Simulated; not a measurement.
# One crystal, many levels of theory: SnS2/SnS2/SnS2 (1T multilayer)

Aim: the gap of SnS2/SnS2/SnS2 (1T multilayer) at several levels of theory on one structure, with the time that each takes.

Calculated with an electronic-structure code; density functionals, hybrids and G0W0, plane waves, PAW.

### Step 1. The structure

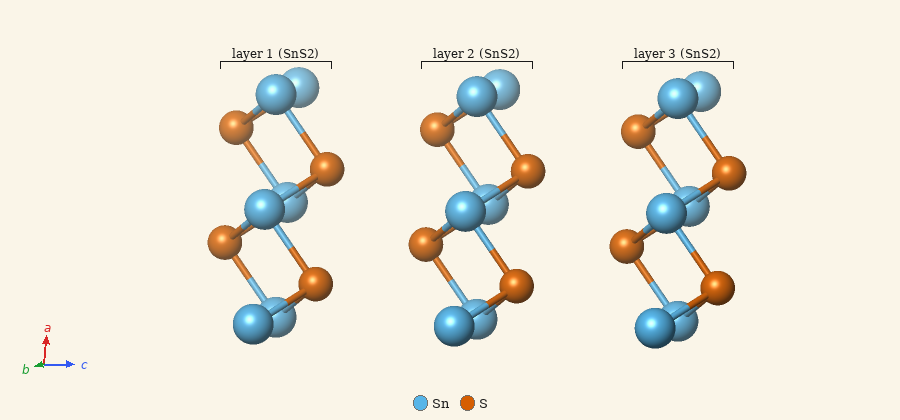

The starting structure, seen from the side, with the c axis across the page (tin blue, sulfur orange). 2×1×1 cells are drawn. Some periodic images of atoms are drawn too.

The cell holds 9 atoms: 3 Sn and 6 S. Its edges and angles: a = 3.669 Å, b = 3.669 Å, c = 52.400 Å, α = 90.0°, β = 90.0°, γ = 120.0°. Regions: layer 1 (SnS2), 3 atoms (1 Sn and 2 S); layer 2 (SnS2), 3 atoms (1 Sn and 2 S); layer 3 (SnS2), 3 atoms (1 Sn and 2 S). Vacuum lies along c.

The structure was relaxed with PBE-D3(BJ). At the settings of the band run the largest force is still 0.09 eV/Å. The runs that relaxed it are not among those shown. The Coulomb interaction is cut off across the vacuum.

### Step 2. PBE on the 6×6×1 mesh

The cheap functional maps the bands first; the places of the edges decide which points the dearer methods must see.

This step: DFT, PBE, plane waves, PAW; PAW set soft_1.

input.yaml reads:

```yaml
crystal:
  lattice:
    - [3.6694290273, 0.0, 0.0]
    - [-1.8347145136, 3.177818755, 0.0]
    - [0.0, 0.0, 52.4]
  atoms:
    - { symbol: Sn, position: [0.0, 0.0, 0.3889568401] }
    - { symbol: S, position: [0.3333333333, 0.6666666667, 0.4171788905] }
    - { symbol: S, position: [0.6666666667, 0.3333333333, 0.3606875406] }
    - { symbol: Sn, position: [0.0, 0.0, 0.5] }
    - { symbol: S, position: [0.3333333333, 0.6666666667, 0.5282058993] }
    - { symbol: S, position: [0.6666666667, 0.3333333333, 0.4717941007] }
    - { symbol: Sn, position: [0.0, 0.0, 0.6110431599] }
    - { symbol: S, position: [0.3333333333, 0.6666666667, 0.6393124594] }
    - { symbol: S, position: [0.6666666667, 0.3333333333, 0.5828211095] }
  periodic: [true, true, false]
kpoints:
  mp_grid: { grid: [6, 6, 1] }
  band_path:
    path:
      - [0, 0, 0]
      - [0.5, 0, 0]
      - [0.3333333333333, 0.3333333333333, 0]
      - [0, 0, 0]
    npoints: 10
hamiltonian:
  xc: pbe
  pseudopotentials: { kind: paw, paw: { folder: soft_1 } }
scf:
  occupations: { method: fermi_dirac, width: 0.02 }
  n_extra_bands: 7
output:
  eigenvalues: true
  forces: true
  stress: true
  write_density: true
  write_potential: true
  elf: true
  volumetric_format: npy
```

Command:

```bash
$ dft run input.yaml --threads 3 --pin off --max-ram 92160MiB --backend cuda --events-out ev --progress --plain --runs-dir out --devices 1 --max-vram 13GiB
```

Numbers of over 12 decimals in the logs are rounded to 6 here.

The log of the run:

```text
scf.n_extra_bands = 7 over 39 filled bands (N_el = 78.0): the run solves 46 bands
GPUs: using 1 of 1 available (devices: 1).
Engine: dft, x86_64-unknown-linux-gnu
Pseudopotentials: kind: paw
Pseudopotential: Sn, paw, valence charge 14, recommended cutoff 420 eV (normal), soft_1/Sn.paw
Pseudopotential: S, paw, valence charge 6, recommended cutoff 420 eV (normal), soft_1/S.paw
Functional definition: PBE
  parameter kappa = 0.804
  parameter beta = 0.066725
  exchange = pbe_x(kappa = kappa, mu = beta*pi^2/3)
  correlation = pbe_c(beta = beta)
device memory: the entry about to start is reckoned to put 6.0 GiB on a device that reports 58.0 GiB free (of which the cap on the GPU budget leaves the run 13.0 GiB)
GPU FFT provider: cuFFT
GPU libraries: cuBLAS 13.8.2, cuFFT 12.4.0, cuSOLVER 12.3.4
Crystal: 9 atoms, lattice volume = 611.025 Å³
Basis set: ecut = 420 eV, 11923 PW (Γ), exchange–correlation on 50×50×720 points (8 copies of the dense FFT grid, shifted against one another)
Bands: 46, of which v1, the nominal top of the filled ones, is band 39 counted from 1 (38 counted from 0)
Symmetry: 12 space group operations
Space group: P-3m1 (ITA 164), of the structure as read, at distance tolerance 8.5e-5 Å
k-points: 7 of 36
Non-local potential: Sn, projectors of the file, l = 0: 2, l = 1: 2, l = 2: 2, l = 3: 1
Non-local potential: S, projectors of the file, l = 0: 2, l = 1: 2, l = 2: 1
PAW form: soft (Blöchl's): semilocal exchange-correlation on the pseudo side does not see the compensation charge
PAW one-centre angular grid: Sn, 590 points (default); XC on 64 Gauss nodes
PAW one-centre angular grid: S, 110 points (default); XC on 64 Gauss nodes
Initial density: superposition of atomic densities (neutral atoms: chi_scale 0, normalization atom)
Initial wavefunctions: pseudopotential atomic-orbital guess
GPU buffer pool allocated for 225000 grid points (all kernels)
GPU transforms: local potential and band sums: pruned to the plane-wave sphere, on 25×25×360
Functional: x = pbe(κ = 0.804, μ = 0.219515), c = pbe(β = 0.066725)
SCF iter   1: F=—  HF=-23490.060397 eV  |F-HF|=—  |Δ(HF+E_count)|=         —  Δρ=2.35e-2  dr2=5.34e0  ethr=3.10e-3  ⟨swp⟩=18.6  Hψ=2412  notcnv=0
preconditioner: auto → Resta (q_TF=auto, 1.936 Å⁻¹)  ε∞=1.8  [insulator: Δε(μ)=1.996 eV  Ē_g=14.661 eV  σ=0.020 eV  W_gap=1.00  n_scr=32 (ndim 8)  ℏωp=13.3 eV  f_vac=0.652  D(μ)=0.00/eV (n_scr^D=0)  ε∞_Penn≈1.8  vacuum switching on, ρ_ref=1.6e-2 e/Å³]
SCF iter   2: F=—  HF=-23488.579874 eV  |F-HF|=—  |Δ(HF+E_count)|=    1.48e0  Δρ=9.72e-3  dr2=4.70e-1  ethr=3.10e-3  ⟨swp⟩=4.9  Hψ=849  notcnv=0  defer=10
SCF iter   3: F=—  HF=-23488.522301 eV  |F-HF|=—  |Δ(HF+E_count)|=   5.76e-2  Δρ=4.67e-3  dr2=8.71e-2  ethr=6.03e-4  ⟨swp⟩=4.0  Hψ=649  notcnv=0  defer=10
SCF iter   4: F=—  HF=-23488.525519 eV  |F-HF|=—  |Δ(HF+E_count)|=   3.22e-3  Δρ=1.05e-3  dr2=1.76e-2  ethr=1.12e-4  ⟨swp⟩=4.3  Hψ=704  notcnv=0  defer=10
SCF iter   5: F=—  HF=-23488.530685 eV  |F-HF|=—  |Δ(HF+E_count)|=   5.17e-3  Δρ=9.32e-4  dr2=5.15e-2  ethr=2.26e-5  ⟨swp⟩=5.6  Hψ=723  notcnv=0  defer=10  recentre
SCF iter   6: F=—  HF=-23488.525026 eV  |F-HF|=—  |Δ(HF+E_count)|=   5.66e-3  Δρ=3.47e-4  dr2=1.74e-3  ethr=2.26e-5  ⟨swp⟩=4.3  Hψ=532  notcnv=0  defer=10
SCF iter   7: F=—  HF=-23488.525130 eV  |F-HF|=—  |Δ(HF+E_count)|=   1.04e-4  Δρ=7.69e-5  dr2=1.12e-4  ethr=2.23e-6  ⟨swp⟩=2.7  Hψ=549  notcnv=0  defer=10
SCF iter   8: F=—  HF=-23488.525144 eV  |F-HF|=—  |Δ(HF+E_count)|=   1.43e-5  Δρ=2.76e-5  dr2=9.32e-6  ethr=1.44e-7  ⟨swp⟩=3.1  Hψ=602  notcnv=0  defer=10
SCF iter   9: F=—  HF=-23488.525424 eV  |F-HF|=—  |Δ(HF+E_count)|=   2.80e-4  Δρ=1.67e-5  dr2=3.87e-6  ethr=1.19e-8  ⟨swp⟩=3.1  Hψ=732  notcnv=0  defer=10
SCF iter  10: F=—  HF=-23488.525424 eV  |F-HF|=—  |Δ(HF+E_count)|=   7.90e-7  Δρ=7.48e-6  dr2=7.51e-7  ethr=4.96e-9  ⟨swp⟩=2.9  Hψ=660  notcnv=0  defer=10
SCF iter  11: F=-23488.525423 eV  HF=-23488.525423 eV  |F-HF|=2.10e-8  |Δ(HF+E_count)|=   1.81e-7  Δρ=1.26e-6  dr2=2.87e-8  ethr=1.28e-10  ⟨swp⟩=30.4  Hψ=4494  notcnv=0
SCF 1 converged in 11 iterations: F = -23488.525423 eV  dr2 = 2.87e-8
[...]
device memory: the entry about to start is reckoned to put 4.3 GiB on a device that reports 53.1 GiB free (of which the cap on the GPU budget leaves the run 13.0 GiB)
NSCF: frozen V_eff on 31 k-points
SCF converged after 11 iterations
Free energy (F): -23488.525423 eV
Harris-Foulkes:  -23488.525423 eV  (|F-HF|=2.10e-8)
Internal energy: -23488.525423 eV  (E = F + TS)
E sigma→0 (E₀):  -23488.525423 eV
Fermi energy:    -5.956507 eV
--- Per-component energies (eV) ---
  E_band       = -1378.419250
  E_kinetic    = 1137.011020
  E_local      = -357609.853264  (includes V_loc(G=0)·N_el)
  E_nonlocal   = 643.194002
  E_hartree    = 178111.472643
  E_xc         = -907.040147
  E_vxc        = -732.332127  (∫ρ·V_xc dr)
  E_paw        = -16767.319339  (= ΣΔE_a)
  E_vpaw       = -1039.424370  (= ΣTr[D̂ρ^β])
  E_aug_tail   = 0.000883  (compensation charges beyond the density's cutoff)
  E_ewald      = 171904.008777
  E_smearing   = -0.000000  (= −TS)
  E_closure    = -0.000000  (closes the sum)
  Σ components = -23488.525423   (vs F -23488.525423, Δ=0.00e0)
--- Forces (eV/Å), atoms counted from 1 ---
  atom   1  Sn    -0.00000000     0.00000000    -0.06783327
  atom   2  S      0.00000000     0.00000000    -0.02249857
  atom   3  S      0.00000000    -0.00000000    -0.08759098
  atom   4  Sn     0.00000000     0.00000000     0.00000000
  atom   5  S     -0.00000000     0.00000000    -0.00857040
  atom   6  S      0.00000000    -0.00000000     0.00857040
  atom   7  Sn     0.00000000    -0.00000000     0.06783327
  atom   8  S     -0.00000000     0.00000000     0.08759098
  atom   9  S      0.00000000    -0.00000000     0.02249857
  max |Σ_I F_I| component: 3.12e-17 eV/Å
--- 2D stress c σ (N/m, compression-positive) ---
        3.847761      -0.000000       0.000000
       -0.000000       3.847761       0.000000
        0.000000       0.000000       0.000000
  P = ½ c Tr σ = 3.8478 N/m
--- Band table (eV; the first three rows and the last of 7) ---
  k-point 0: bands = [... 35 lower, -6.8876, -6.8736, -6.8487, -6.8487, -4.6453, -4.1976, -3.7552, -2.9804, ... 3 higher]
  k-point 1: bands = [... 35 lower, -6.9062, -6.8004, -6.7552, -6.7288, -3.9842, -3.8454, -3.7107, -2.1711, ... 3 higher]
  k-point 2: bands = [... 35 lower, -7.1021, -6.9813, -6.9558, -6.8424, -4.8884, -4.6570, -4.4921, -1.9340, ... 3 higher]
  k-point 6: bands = [... 35 lower, -7.4329, -7.4329, -7.0432, -7.0432, -4.5342, -4.1429, -3.7568, -1.1105, ... 3 higher]
```

It took 10 s on 1 × NVIDIA H100 80GB HBM3 (shared by 6 runs) with 3 threads of AMD EPYC 7R13 (Zen 3), shared host; peak memory 1.1 GiB.

In the SCF lines HF is the Harris–Foulkes energy and dr2 the Hartree energy of the density residual, in eV; the loop may stop once dr2 is under the threshold and the program's other checks hold. Hψ counts applications of the Hamiltonian.

Numbers from this step:

- filled bands: 39
- gap: 1.472 eV
- valence top at: k = (0.100, 0.100, 0.000)
- conduction bottom at: k = (0.450, 0.000, 0.000)
- least direct gap: 1.717 eV
- cell height: 52.4 Å
- thickness between outer atoms: 14.60 Å
- ionisation potential (top face): 6.674 eV
- electron affinity (top face): 5.202 eV

The gap is indirect, with the least direct gap 0.25 eV higher.

### Step 3. PBE+SOC on the 6×6×1 mesh

The many-body steps leave out spin-orbit coupling, so its effect is taken from a two-component run, with twice the bands.

This step: DFT, PBE with spin-orbit coupling, plane waves, PAW; PAW set soft_1.

input.yaml, the sections that differ from step 2:

```yaml
kpoints:
  mp_grid: { grid: [6, 6, 1] }
  band_path:
    path:
      - [0.0, 0.0, 0.0]
      - [0.5, 0.0, 0.0]
      - [0.3333333333, 0.3333333333, 0.0]
      - [0.1, 0.1, 0.0]
      - [0.45, 0.0, 0.0]
    npoints: 1
hamiltonian:
  xc: pbe
  pseudopotentials: { kind: paw_fr, paw: { folder: soft_1 } }
scf:
  occupations: { method: fixed }
  n_extra_bands: 14
magnetization:
  noncollinear: true
  spin_orbit: true
# crystal, output: as in step 2
```

The log of the run:

```text
[...]
GPUs: using 1 of 1 available (devices: 1).
[...]
non-collinear run that drives no moment, with spin-orbit: no starting moment large enough to seed its density (crystal.atoms[].spin), no starting occupations that ask for one, no magnetisation constraint and no magnetic field, so the semilocal B_xc is pinned to zero
[...]
GPU FFT provider: cuFFT
GPU libraries: cuBLAS 13.8.2, cuFFT 12.4.0, cuSOLVER 12.3.4
Crystal: 9 atoms, lattice volume = 611.025 Å³
Basis set: ecut = 420 eV, 11923 PW (Γ), exchange–correlation on 50×50×720 points (8 copies of the dense FFT grid, shifted against one another)
Bands: 92, of which v1, the nominal top of the filled ones, is band 78 counted from 1 (77 counted from 0)
Symmetry: 12 space group operations + 12 with time reversal
[...]
k-points: 7 of 36
[...]
atom   5  S      0.00000000     0.00000000    -0.01207287
  atom   6  S      0.00000000    -0.00000000     0.01207287
  atom   7  Sn     0.00000000     0.00000000     0.06772180
  atom   8  S     -0.00000000     0.00000000     0.08396418
  atom   9  S      0.00000000    -0.00000000     0.02600401
  max |Σ_I F_I| component: 1.84e-17 eV/Å
--- 2D stress c σ (N/m, compression-positive) ---
        3.789303       0.000000       0.000000
       -0.000000       3.789303       0.000000
        0.000000       0.000000       0.000000
  P = ½ c Tr σ = 3.7893 N/m
--- Band table (eV; the first three rows and the last of 7) ---
  k-point 0: bands = [... 74 lower, -6.8607, -6.8607, -6.8235, -6.8235, -4.6396, -4.6396, -4.1923, -4.1923, ... 10 higher]
  k-point 1: bands = [... 74 lower, -6.7640, -6.7640, -6.7128, -6.7128, -3.9824, -3.9824, -3.8427, -3.8427, ... 10 higher]
  k-point 2: bands = [... 74 lower, -6.9493, -6.9493, -6.8376, -6.8376, -4.8839, -4.8839, -4.6532, -4.6532, ... 10 higher]
  k-point 6: bands = [... 74 lower, -7.0489, -7.0489, -7.0348, -7.0348, -4.5297, -4.5297, -4.1384, -4.1384, ... 10 higher]
[key lines of the parts left out:]
SCF converged after 12 iterations
Magnetization: |M| = 0.0000 μB,  M = (+0.0000, +0.0000, +0.0000) μB
Free energy (F): -23494.966040 eV
Fermi energy:    -6.712822 eV
```

Elapsed: 9.7 s, on 1 × NVIDIA H100 80GB HBM3 (shared by 6 runs) with 3 threads; peak memory 1.5 GiB; 13 s of CPU time.

Numbers from this step:

* gap: 1.474 eV
* valence top at: k = (0.100, 0.100, 0.000)
* conduction bottom at: k = (0.450, 0.000, 0.000)
* least direct gap: 1.720 eV
* cell height: 52.4 Å
* thickness between outer atoms: 14.60 Å
* ionisation potential (top face): 6.670 eV
* electron affinity (top face): 5.196 eV

The gap is that of PBE.

### Step 4. HSE06 on the 6×6×1 mesh

HSE06 mixes in a quarter of exact exchange at short range. Exchange couples all pairs of k points, which makes a full band path dear, so levels are read on the mesh and at chosen points.

This step: DFT, HSE06, plane waves, PAW; PAW set soft_1.

input.yaml: that of step 3 with these lines changed.

```diff
@@ -27,17 +27,8 @@
 hamiltonian:
-  xc: pbe
-  pseudopotentials: { kind: paw_fr, paw: { folder: soft_1 } }
+  xc: hse06
+  pseudopotentials: { kind: paw, paw: { folder: soft_1 } }
 scf:
   occupations: { method: fixed }
-  n_extra_bands: 14
-magnetization:
-  noncollinear: true
-  spin_orbit: true
+  n_extra_bands: 7
 output:
   eigenvalues: true
-  forces: true
-  stress: true
-  write_density: true
-  write_potential: true
-  elf: true
-  volumetric_format: npy
```

The log of the run:

```text
[...]
GPUs: using 1 of 1 available (devices: 1).
[...]
davidson cushion auto → on  (no smearing: the cushion is to keep the highest requested band from converging to the state above it; pin scf.eigensolver.cushion to override)
[...]
GPU FFT provider: cuFFT
GPU libraries: cuBLAS 13.8.2, cuFFT 12.4.0, cuSOLVER 12.3.4
Crystal: 9 atoms, lattice volume = 611.025 Å³
Basis set: ecut = 420 eV, 11923 PW (Γ)
[...]
k-point 0: bands = [... 35 lower, -7.5195, -7.5195, -7.4763, -7.4763, -4.3698, -3.9204, -3.4461, -2.6874, ... 3 higher]
  k-point 1: bands = [... 35 lower, -7.5369, -7.4365, -7.4245, -7.3458, -3.6845, -3.5318, -3.3837, -1.8202, ... 3 higher]
  k-point 2: bands = [... 35 lower, -7.7530, -7.6772, -7.5966, -7.4726, -4.6684, -4.4255, -4.2480, -1.5631, ... 3 higher]
  k-point 6: bands = [... 35 lower, -8.1567, -8.1567, -7.7338, -7.7338, -4.2780, -3.8424, -3.4062, -0.6883, ... 3 higher]
  the weakly bound empty levels are not read free of the cell's end (exact_exchange)
[key lines of the parts left out:]
Free energy (F): -23504.158466 eV
Fermi energy:    -7.345830 eV
```

It took 50 s on 1 × NVIDIA H100 80GB HBM3 (shared by 6 runs) with 3 threads; peak memory 1.7 GiB.

Numbers from this step:

| Quantity | Value |
| --- | --- |
| gap | 2.327 eV |
| valence top at | k = (0.100, 0.100, 0.000) |
| conduction bottom at | k = (0.450, 0.000, 0.000) |
| least direct gap | 2.549 eV |
| ionisation potential (top face) | 7.337 eV |
| electron affinity (top face) | 5.010 eV |

The gap stands +0.86 eV against PBE.

### Step 5. G0W0@PBE, 6×6×1 mesh, 812 empty bands, screening to 70 eV, PAW set soft_1 files

G0W0 replaces the xc potential by the self-energy, built once from these orbitals. Only a window of levels is corrected, while the sums run over the empty bands that the input names. This step takes PAW set soft_1 files.

This step: G0W0 on PBE, plane waves, PAW; PAW set soft_1.

input.yaml: that of step 4 with these lines changed.

```diff
@@ -18,12 +18,4 @@
   mp_grid: { grid: [6, 6, 1] }
-  band_path:
-    path:
-      - [0.0, 0.0, 0.0]
-      - [0.5, 0.0, 0.0]
-      - [0.3333333333, 0.3333333333, 0.0]
-      - [0.1, 0.1, 0.0]
-      - [0.45, 0.0, 0.0]
-    npoints: 1
 hamiltonian:
-  xc: hse06
+  xc: pbe
   pseudopotentials: { kind: paw, paw: { folder: soft_1 } }
@@ -31,4 +23,8 @@
   occupations: { method: fixed }
-  n_extra_bands: 7
-output:
-  eigenvalues: true
+  convergence: { dr2_threshold: 1.0e-10 }
+gw:
+  n_empty_bands: 812
+  ecut_chi: 70.0
+  qp_bands: [v3, c3]
+  qp_kpoints: band_edges
+  screening: { model: contour_deformation }
```

The log of the run:

```text
GPUs: using 1 of 1 available (devices: 1).
[...]
GPU FFT provider: cuFFT
GPU libraries: cuBLAS 13.8.2, cuFFT 12.4.0, cuSOLVER 12.3.4
Crystal: 9 atoms, lattice volume = 611.025 Å³
Basis set: ecut = 420 eV, 11923 PW (Γ)
Bands: 48, of which v1, the nominal top of the filled ones, is band 39 counted from 1 (38 counted from 0)
[... 1 set-up line as in the run before ...]
[...]
k-points: 7 of 36
[...]
1    38     -6.7552   -18.1318     2.2396   -15.4908  0.7314    -7.1603    -7.1565  root
[...]
6    39     -7.0432   -18.0380     2.2618   -15.3547  0.7265    -7.4692    -7.4646  root
     6    40     -4.5342   -10.7503    -3.2099   -14.5694  0.7597    -3.9184    -3.9250  root
     6    41     -4.1428   -11.1388    -3.3720   -15.2073  0.7491    -3.4348    -3.4464  root
     6    42     -3.7568   -11.6416    -3.6074   -15.9839  0.7392    -3.0046    -3.0219  root
[key lines of the parts left out:]
SCF converged after 13 iterations
Free energy (F): -23488.525537 eV
Fermi energy:    -6.728829 eV
```

Wall time 70 s (1 × NVIDIA H100 80GB HBM3 (shared by 6 runs) with 3 threads); peak memory 3.4 GiB; 1.9 min of CPU time.

This step gave:

- bands summed: 851
- plane waves in the screening matrix: 869
- G0W0 gap on the mesh: 2.429 eV
- k of the valence top: 0, 0.1667, 0
- k of the conduction bottom: 0, -0.5, 0
- starting gap on the mesh: 1.527 eV
- least direct G0W0 gap on the computed points: 2.657 eV

The gap on the mesh goes from 1.53 eV to 2.43 eV, a correction of +0.90 eV. Between the two edge states, bare exchange in place of the xc potential would open the gap by 5.88 eV, and correlation takes back 4.97 eV. The start differs from the 1.47 eV found before because this mesh misses an edge.

### Step 6. Gap and cost by level

Times are wall times on 1 × NVIDIA H100 80GB HBM3 (shared by 6 runs) with 3 threads of AMD EPYC 7R13 (Zen 3), shared host, good to a factor of about two. G0W0 rows are gaps on the mesh, lowered by the amount that the mesh misses the start's edges, a rough step that assumes the same correction there, and left as they are where G0W0 moved an edge. Each GW time includes its own self-consistent start, and the row with a band path holds that path's cost.

| level | mesh | empty bands, cutoff | gap (eV) | least direct gap (eV) | time |
| --- | --- | --- | --- | --- | --- |
| PBE | 6×6×1 | - | 1.47 | 1.72 | 10 s |
| PBE+SOC | 6×6×1 | - | 1.47 | 1.72 | 9.7 s |
| HSE06 | 6×6×1 | - | 2.33 | 2.55 | 50 s |
| G0W0@PBE | 6×6×1 | 812, 70 eV | 2.37 | - | 70 s |

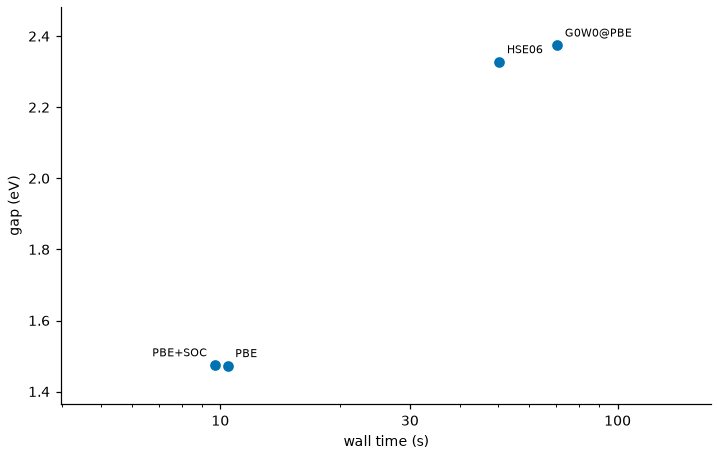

Gap against wall time for each level.

### Step 7. Summary of results

* PBE: 1.47 eV
* PBE+SOC: 1.47 eV
* HSE06: 2.33 eV
* G0W0@PBE: 2.37 eV (851 bands)
* how G0W0 is read: gap on the mesh, lowered by the amount that the mesh misses the start's edges, a rough step that assumes the same correction there
* known limits: not at the basis limit; coarse mesh for a sheet; no spin-orbit coupling

The lowest rung within 0.25 eV of G0W0@PBE is HSE06 (2.33 eV). Of the functionals, HSE06 lies nearest G0W0@PBE (−0.05 eV). Spin-orbit coupling changes the PBE gap by +0.002 eV; only rows marked SOC hold it. Bands and cutoff are finite, so the gap is not at the basis limit. The miss can reach some tenths of an eV and take either sign; the mesh is an error of its own. The mesh in the plane is coarse for a sheet; gap and any exciton binding can still move on denser ones.

[Paths, hosts, dates, memory and timing lines, banners, echoed tables and standing remarks are left out of the program output.]

[Logs are printed without paths, hosts, clocks, repeated set-up lines and the standing remarks that a program may print on its own settings, such as how far it seeks lower states.]

[Runs of the session that timed out or met a known fault of the program may be left out.]

[Cells called generated may have been cut or substituted from an entry of the Crystallography Open Database or the Materials Project.]

[Hosts, paths, dates, database ids (printed as entryN), source tags and the programs' standing remarks are cut or masked in the printed files.]
